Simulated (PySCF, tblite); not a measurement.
# C₄H₄N₂: protonation, part 2 of 2

tblite 0.8.0 and PySCF 2.14.0. Atoms count from 0. The steps go on from the part before.

### Step 7. Relaxing the molecule with GFN2-xTB

This step treats C4H5N2+, `c1c[nH+]ccn1`.

What the job is given:

```
{"job": {"kind": "relax", "xc": "GFN2-xTB", "basis": "xTB"}, "charge": 1, "multiplicity": 1}
C      1.114100    -0.754800     0.028100
C      1.151900     0.655100    -0.009500
N      0.084200     1.390600    -0.021800
C     -1.096700     0.765100    -0.063500
C     -1.162300    -0.648400    -0.010700
N     -0.074100    -1.398000     0.007100
H      2.013000    -1.345500     0.053300
H      2.140700     1.171500     0.033900
H     -1.999900     1.346300    -0.075600
H     -2.135000    -1.163300    -0.031500
H      0.112500     1.693900    -1.026300
```

What it wrote:

```text
step      E/eV     max force
  0    -446.85926    5.080
  1    -447.25105    2.923
  2    -447.50315    2.402
  3    -447.95007    2.357
  4    -448.07917    1.249
  5    -448.18587    1.271
  6    -448.29174    0.894
  7    -448.40735    0.952
  8    -448.50701    0.842
  9    -448.59653    0.709
 10    -448.63948    0.605
 11    -448.66608    0.744
 12    -448.68762    0.377
 13    -448.70726    0.730
 14    -448.72395    0.292
 15    -448.73255    0.250
 16    -448.73694    0.286
 17    -448.74365    0.237
 18    -448.74874    0.242
 19    -448.75199    0.178
 20    -448.75348    0.102
 21    -448.75426    0.066
 22    -448.75470    0.069
 23    -448.75506    0.062
 24    -448.75541    0.060
 25    -448.75562    0.038
 26    -448.75568    0.014
 27    -448.75569    0.014
 28    -448.75570    0.012
 29    -448.75571    0.006
```

Step by step:

| step | energy from step 0 (eV) | largest force (eV/Å) |
| --- | --- | --- |
| 0 | 0.0000 | 5.0798 |
| 1 | -0.3918 | 2.9226 |
| 2 | -0.6439 | 2.4022 |
| 3 | -1.0908 | 2.3574 |
| 4 | -1.2199 | 1.2486 |
| 5 | -1.3266 | 1.2709 |
| 6 | -1.4325 | 0.8940 |
| 7 | -1.5481 | 0.9517 |
| 8 | -1.6477 | 0.8424 |
| 9 | -1.7373 | 0.7091 |
| 10 | -1.7802 | 0.6055 |
| 11 | -1.8068 | 0.7436 |
| 12 | -1.8284 | 0.3767 |
| 13 | -1.8480 | 0.7301 |
| 14 | -1.8647 | 0.2923 |
| 15 | -1.8733 | 0.2504 |
| 16 | -1.8777 | 0.2858 |
| 17 | -1.8844 | 0.2372 |
| 18 | -1.8895 | 0.2425 |
| 19 | -1.8927 | 0.1779 |
| 20 | -1.8942 | 0.1021 |
| 21 | -1.8950 | 0.0655 |
| 22 | -1.8954 | 0.0693 |
| 23 | -1.8958 | 0.0617 |
| 24 | -1.8961 | 0.0602 |
| 25 | -1.8964 | 0.0384 |
| 26 | -1.8964 | 0.0136 |
| 27 | -1.8964 | 0.0136 |
| 28 | -1.8964 | 0.0121 |
| 29 | -1.8965 | 0.0058 |

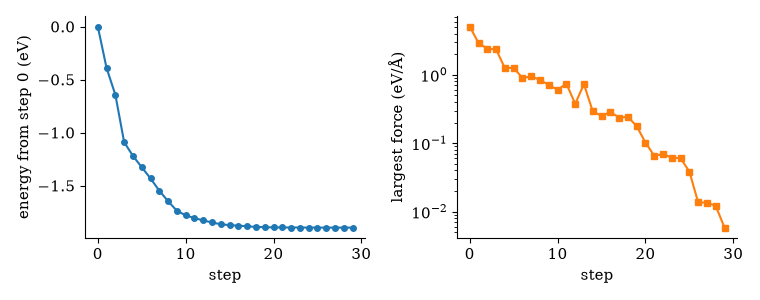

Energy and largest force along the relaxation.

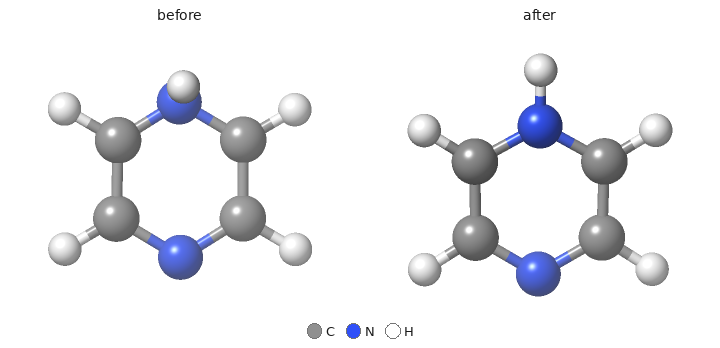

The geometry before (left) and after (right).

Distances of close pairs at the start and the end, largest changes first:

| bond | before (Å) | after (Å) | change (Å) |
| --- | --- | --- | --- |
| C1–N2 | 1.297 | 1.335 | +0.038 |
| C1–H7 | 1.116 | 1.080 | -0.036 |
| C0–N5 | 1.351 | 1.319 | -0.033 |
| N2–H10 | 1.050 | 1.022 | -0.028 |
| C3–C4 | 1.416 | 1.393 | -0.023 |
| C4–H9 | 1.101 | 1.082 | -0.019 |
| C0–C1 | 1.411 | 1.393 | -0.018 |
| C3–H8 | 1.074 | 1.080 | +0.006 |

The next job starts from the end point, and lists it.

### Step 8. Harmonic vibrations with GFN2-xTB

What the job is given:

```
{"job": {"kind": "ir", "xc": "GFN2-xTB", "basis": "xTB"}, "charge": 1, "multiplicity": 1}
C      1.103732    -0.791593     0.072412
C      1.201592     0.579868    -0.153211
N      0.070057     1.275291    -0.287140
C     -1.126275     0.688386    -0.208249
C     -1.167172    -0.685284     0.021297
N     -0.064980    -1.396492     0.155893
H      1.983598    -1.410148     0.187726
H      2.147060     1.097739    -0.223720
H     -2.015120     1.291290    -0.324382
H     -2.105195    -1.218523     0.097552
H      0.120927     2.281945    -0.454722
```

What it wrote:

```text
mode    cm-1     km/mol
  1     288.3      0.00
  2     344.2      0.31
  3     578.0      6.29
  4     637.2      0.97
  5     700.4     11.77
  6     719.2    110.98
  7     880.8      0.00
  8     888.4     23.01
  9     911.3      0.53
 10     931.4      0.00
 11     990.8     24.25
 12    1077.0      0.36
 13    1077.2      1.65
 14    1107.9      9.82
 15    1174.8      1.52
 16    1207.2      1.60
 17    1230.0      4.98
 18    1260.5     52.90
 19    1404.8     58.04
 20    1407.1      4.13
 21    1532.0      0.19
 22    1550.4      1.23
 23    3078.0     30.02
 24    3079.0      7.46
 25    3091.2     40.20
 26    3092.3      3.33
 27    3274.0    102.62
ZPE 224.380  H(298)-E 238.890  G(298)-E 153.514 kJ/mol  S 286.35 J/(mol K)
```

The strongest bands and the atoms that carry them (share of the mass-weighted mode):

| cm⁻¹ | km/mol | atoms |
| --- | --- | --- |
| 719 | 111.0 | H10 24 %, H9 17 %, H6 17 %, H8 11 % |
| 888 | 23.0 | H10 53 %, N2 14 % |
| 991 | 24.2 | N2 23 %, N5 20 %, C4 12 %, C0 12 % |
| 1260 | 52.9 | N5 19 %, C1 17 %, C3 17 %, H10 15 % |
| 1405 | 58.0 | H10 22 %, N5 17 %, N2 13 %, C3 11 % |
| 3078 | 30.0 | H6 46 %, H9 33 % |
| 3091 | 40.2 | H7 48 %, H8 34 % |
| 3274 | 102.6 | H10 93 % |

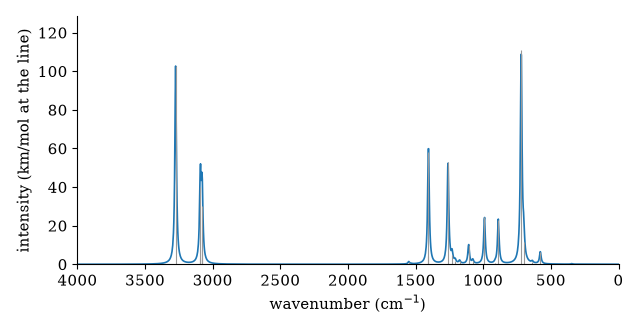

The infrared spectrum from these modes, unscaled. Lines are broadened to a width of 14 cm⁻¹ (Lorentzian).

### Step 9. Relaxing the molecule at PBE0-D3(BJ)/def2-SVP

This step treats C4H5N2+, `c1c[nH+]ccn1`.

The job, as its differences from that of step 8:

```diff
@@ -1,2 +1,2 @@
-{"job": {"kind": "ir", "xc": "GFN2-xTB", "basis": "xTB"}, "charge": 1, "multiplicity": 1}
+{"job": {"xc": "PBE0", "basis": "def2-SVP", "d3": "d3bj", "grid": 1, "kind": "geom"}, "charge": 1, "multiplicity": 1}
 C      1.103732    -0.791593     0.072412
```

What it wrote:

```text
step   0  E = -264.17254089  max force = 0.009899
step   1  E = -264.17352747  max force = 0.002384
step   2  E = -264.17354673  max force = 0.000168
step   3  E = -264.17354585  max force = 0.000282
optimisation converged
```

It took 14 s on 1 thread of Arm Neoverse V2, shared host; peak memory 0.46 GiB.

Along the way:

| step | energy from step 0 (eV) | largest force component (eV/Å) |
| --- | --- | --- |
| 0 | 0.0000 | 0.5090 |
| 1 | -0.0268 | 0.1226 |
| 2 | -0.0274 | 0.0086 |
| 3 | -0.0273 | 0.0145 |

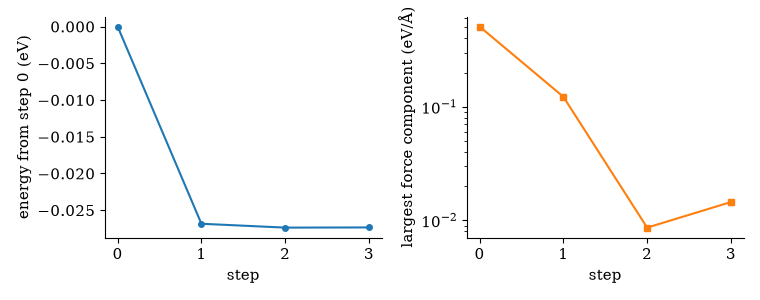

Energy and largest force along the relaxation.

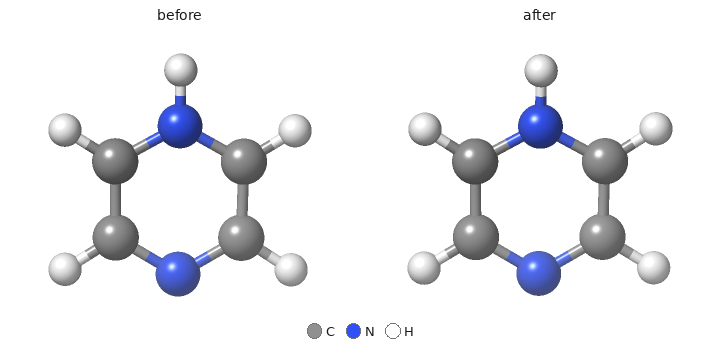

The geometry before (left) and after (right).

Distances of close pairs at the start and the end, largest changes first:

| bond | before (Å) | after (Å) | change (Å) |
| --- | --- | --- | --- |
| C4–H9 | 1.082 | 1.094 | +0.013 |
| C0–H6 | 1.082 | 1.094 | +0.013 |
| C3–H8 | 1.080 | 1.092 | +0.011 |
| C1–H7 | 1.080 | 1.092 | +0.011 |
| C0–N5 | 1.319 | 1.328 | +0.010 |
| C4–N5 | 1.319 | 1.328 | +0.009 |
| N2–C3 | 1.335 | 1.341 | +0.006 |
| C1–N2 | 1.335 | 1.341 | +0.006 |

The end geometry stands in the next job.

| at the end point | value |
| --- | --- |
| point group (found at 0.08 Å tolerance) | C2v |
| rotational constants (GHz, main isotopes) | 6.154, 5.815, 2.990 |

### Step 10. Harmonic vibrations (C4H5N2+): PBE0-D3(BJ)/def2-SVP

What the job is given:

```
{"job": {"xc": "PBE0", "basis": "def2-SVP", "d3": "d3bj", "grid": 2, "kind": "hessian"}, "charge": 1, "multiplicity": 1}
C      1.105938    -0.795393     0.112408
C      1.213350     0.565370    -0.164640
N      0.075710     1.255882    -0.326516
C     -1.133243     0.684264    -0.230589
C     -1.179863    -0.679558     0.048503
N     -0.074147    -1.396136     0.214988
H      2.006141    -1.401920     0.251891
H      2.159731     1.101538    -0.256652
H     -2.014002     1.313039    -0.373785
H     -2.143088    -1.191579     0.136456
H      0.132084     2.256634    -0.530125
```

What it wrote:

```text
coarse grid: 9568 points
cycle   1  E = -264.1032182348  dE =  1.373e+00  |g| = 3.612e-01  |ddm| = 3.641e+00
cycle   2  E = -264.0378826919  dE =  6.534e-02  |g| = 6.426e-01  |ddm| = 1.077e+00
cycle   3  E = -264.1425940072  dE = -1.047e-01  |g| = 6.350e-02  |ddm| = 6.222e-01
cycle   4  E = -264.1432729930  dE = -6.790e-04  |g| = 3.261e-02  |ddm| = 7.598e-02
cycle   5  E = -264.1434949030  dE = -2.219e-04  |g| = 1.078e-02  |ddm| = 3.592e-02
cycle   6  E = -264.1435178516  dE = -2.295e-05  |g| = 2.350e-03  |ddm| = 8.635e-03
cycle   7  E = -264.1435192530  dE = -1.401e-06  |g| = 2.587e-04  |ddm| = 2.547e-03
final grid: 93680 points
cycle   8  E = -264.1735592738  dE = -2.390e-05  |g| = 5.607e-03  |ddm| = 2.064e-02
cycle   9  E = -264.1735582039  dE =  1.070e-06  |g| = 6.314e-03  |ddm| = 1.031e-02
cycle  10  E = -264.1735669711  dE = -8.767e-06  |g| = 1.038e-03  |ddm| = 5.207e-03
cycle  11  E = -264.1735672185  dE = -2.474e-07  |g| = 1.628e-04  |ddm| = 8.980e-04
cycle  12  E = -264.1735672237  dE = -5.170e-09  |g| = 3.390e-05  |ddm| = 1.406e-04
cycle  13  E = -264.1735672237  dE =  8.527e-13  |g| = 3.240e-05  |ddm| = 5.843e-05
cycle  14  E = -264.1735672240  dE = -3.066e-10  |g| = 1.825e-06  |ddm| = 3.166e-05
cycle  15  E = -264.1735672240  dE =  4.150e-12  |g| = 1.357e-06  |ddm| = 2.519e-06
converged SCF energy = -264.1735672240

mode    cm-1
  1     362.8
  2     414.7
  3     604.6
  4     696.3
  5     742.8
  6     763.8
  7     908.2
  8     949.1
  9    1020.1
 10    1022.6
 11    1037.1
 12    1067.8
 13    1100.6
 14    1146.6
 15    1239.1
 16    1278.1
 17    1344.8
 18    1384.8
 19    1518.8
 20    1547.4
 21    1679.1
 22    1684.4
 23    3227.4
 24    3231.1
 25    3262.6
 26    3264.0
 27    3555.0
ZPE 239.574  H(298)-E 253.239  G(298)-E 169.220 kJ/mol  S 281.80 J/(mol K)
```

It took 2.8 min on 1 thread of Arm Neoverse V2, shared host; peak memory 1.6 GiB.

Zero-point energy 239.57 kJ/mol (xTB gave 224.38).

### Step 11. Single point (C4H5N2+): wB97X-D3(BJ)/def2-TZVP

Geometry: PBE0-D3(BJ)/def2-SVP.

The job, as its differences from that of step 10:

```diff
@@ -1,2 +1,2 @@
-{"job": {"xc": "PBE0", "basis": "def2-SVP", "d3": "d3bj", "grid": 2, "kind": "hessian"}, "charge": 1, "multiplicity": 1}
+{"job": {"kind": "sp", "xc": "wB97X", "basis": "def2-TZVP", "d3": "d3bj", "grid": 2}, "charge": 1, "multiplicity": 1}
 C      1.105938    -0.795393     0.112408
```

What it wrote:

```text
coarse grid: 9568 points
cycle   1  E = -264.8042082301  dE =  1.742e+00  |g| = 5.013e-01  |ddm| = 2.558e+00
cycle   2  E = -264.8278897950  dE = -2.368e-02  |g| = 5.040e-01  |ddm| = 6.776e-01
cycle   3  E = -264.8808099127  dE = -5.292e-02  |g| = 7.691e-02  |ddm| = 2.999e-01
cycle   4  E = -264.8820491298  dE = -1.239e-03  |g| = 2.878e-02  |ddm| = 7.510e-02
cycle   5  E = -264.8822485308  dE = -1.994e-04  |g| = 5.469e-03  |ddm| = 3.276e-02
cycle   6  E = -264.8822583619  dE = -9.831e-06  |g| = 2.558e-03  |ddm| = 8.714e-03
final grid: 93680 points
cycle   7  E = -264.8608440646  dE = -4.598e-05  |g| = 2.740e-03  |ddm| = 3.603e-02
cycle   8  E = -264.8608451308  dE = -1.066e-06  |g| = 2.036e-03  |ddm| = 3.522e-03
cycle   9  E = -264.8608459431  dE = -8.123e-07  |g| = 5.179e-04  |ddm| = 1.351e-03
cycle  10  E = -264.8608460143  dE = -7.114e-08  |g| = 2.140e-04  |ddm| = 4.655e-04
cycle  11  E = -264.8608460274  dE = -1.318e-08  |g| = 4.955e-05  |ddm| = 2.208e-04
cycle  12  E = -264.8608460290  dE = -1.542e-09  |g| = 3.611e-05  |ddm| = 7.271e-05
converged SCF energy = -264.8608460290
```

Run time: 11 s. Hardware: 1 thread of Arm Neoverse V2, shared host; peak memory 0.71 GiB.

### Step 12. Protonation: wB97X-D3(BJ)/def2-TZVP

This step combines the energies above: geometries from PBE0-D3(BJ)/def2-SVP, zero-point and thermal terms from PBE0-D3(BJ)/def2-SVP.

What the job is given:

```
{"job": {"kind": "pa", "geom": {"xc": "PBE0", "basis": "def2-SVP", "d3": "d3bj", "grid": 1}, "hess": 1, "level": {"xc": "wB97X", "basis": "def2-TZVP", "d3": "d3bj"}}, "charge": 0, "multiplicity": 1}
C      1.097818    -0.748678     0.033362
C      1.162612     0.646417     0.013521
N      0.066747     1.398176    -0.024943
C     -1.094212     0.750528    -0.042896
C     -1.159026    -0.644555    -0.022052
N     -0.063146    -1.396307     0.015891
H      2.012549    -1.351284     0.064266
H      2.129205     1.162475     0.028836
H     -2.008936     1.353130    -0.074355
H     -2.125633    -1.160604    -0.036803
```

Output (the driver's rows laid out field by field):

```text
protonation site by site, wB97X-D3(BJ)/def2-TZVP // PBE0-D3(BJ)/def2-SVP

row 1
  formula                 C4H5N2
  charge                  1
  multiplicity            1
  smiles                  c1c[nH+]ccn1
  kept                    yes
  pieces                  1
  point_group             C2v
  atom                    2
  element                 N
  electronic              916.84
  enthalpy                886.88
  free_energy             856.67
  share_gas               1.0
```

Run time: 5.7 min. Hardware: 1 thread of Arm Neoverse V2, shared host; peak memory 0.71 GiB.

Energy given off on adding a proton (kJ/mol, gas phase, 298 K for the thermal columns):

| site | product | electronic | enthalpy | free energy |
| --- | --- | --- | --- | --- |
| N2 | c1c[nH+]ccn1 | 916.8 | 886.9 | 856.7 |

### Step 13. Outcome

The summary covers parts 1 to 2.

```
                                          quantity                 value
         strongest single infrared mode (GFN2-xTB)  3069 cm⁻¹, 86 km/mol
                      zero-point energy (GFN2-xTB)         46.1 kcal/mol
                                       point group                   D2h
              rotational constants (main isotopes)  6.43, 5.97, 3.10 GHz
proton affinity (−ΔH), N2 (wB97X-D3(BJ)/def2-TZVP)          886.9 kJ/mol
```

What this shows: All 24 modes are real, so the xTB geometry is a minimum. Unscaled tight-binding wavenumbers are off by several per cent, some by more. Its intensities can rank the bands wrongly. Relaxing lowered the energy by 0.029 eV in 2 steps; the close pair that moved most is C4–H9, from 1.081 to 1.096 Å (PBE0/def2-SVP). The proton affinity (−ΔH) at N2 is 886.9 kJ/mol at wB97X-D3(BJ)/def2-TZVP; zero-point and thermal terms move it by -29.9 kJ/mol from the electronic value.
